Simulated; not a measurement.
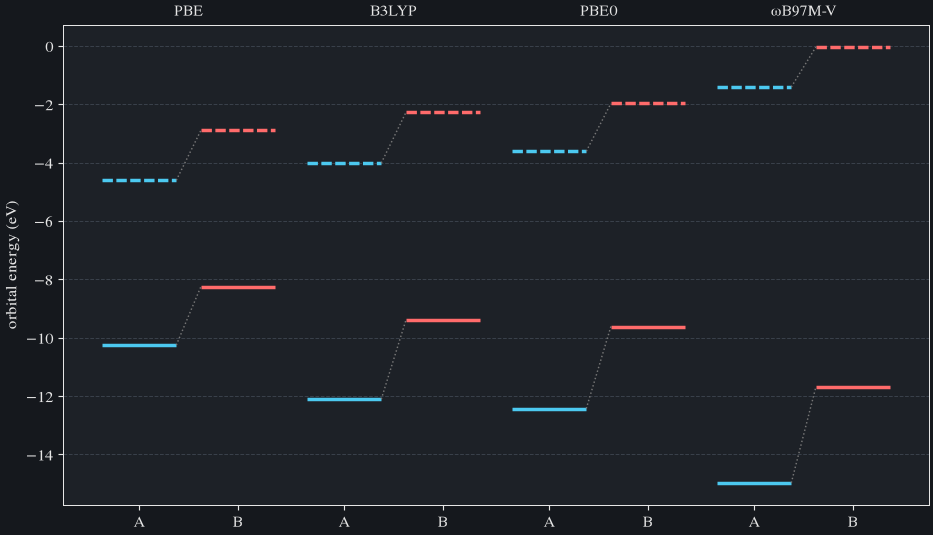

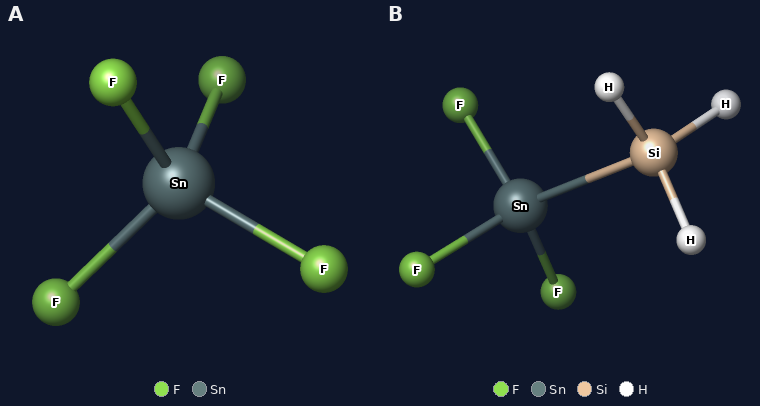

One change: A, SnF₄ (SMILES [F][Sn]([F])([F])[F]), becomes B, SnSiH₃F₃ (SMILES [F][Sn]([F])([F])[SiH3]). F on Sn is replaced by SiH₃. HOMO (solid) and LUMO (dashed) computed in def2-TZVPP at PBE0-D4/def2-TZVP geometries, both minima by their frequencies, gas phase.

**What does the change do to HOMO and LUMO?**

PBE: the HOMO rises by 2.00 eV, the LUMO rises by 1.71 eV, and the separation goes from 5.65 to 5.35 eV. B3LYP: the HOMO rises by 2.71 eV, the LUMO rises by 1.73 eV, and the separation goes from 8.09 to 7.12 eV. PBE0: the HOMO rises by 2.81 eV, the LUMO rises by 1.64 eV, and the separation goes from 8.82 to 7.64 eV. ωB97M-V: the HOMO rises by 3.29 eV, the LUMO rises by 1.37 eV, and the separation goes from 13.56 to 11.65 eV.

**Do the functionals agree on the effect?**

They agree on the direction for both levels; the HOMO shift lies between 2.00 and 3.29 eV and the LUMO shift between 1.37 and 1.73 eV, while the separations themselves differ by up to 7.9 eV between functionals.

Caveats: core potentials past krypton; spin-orbit coupling is left out, and with Sn it can shift these values.
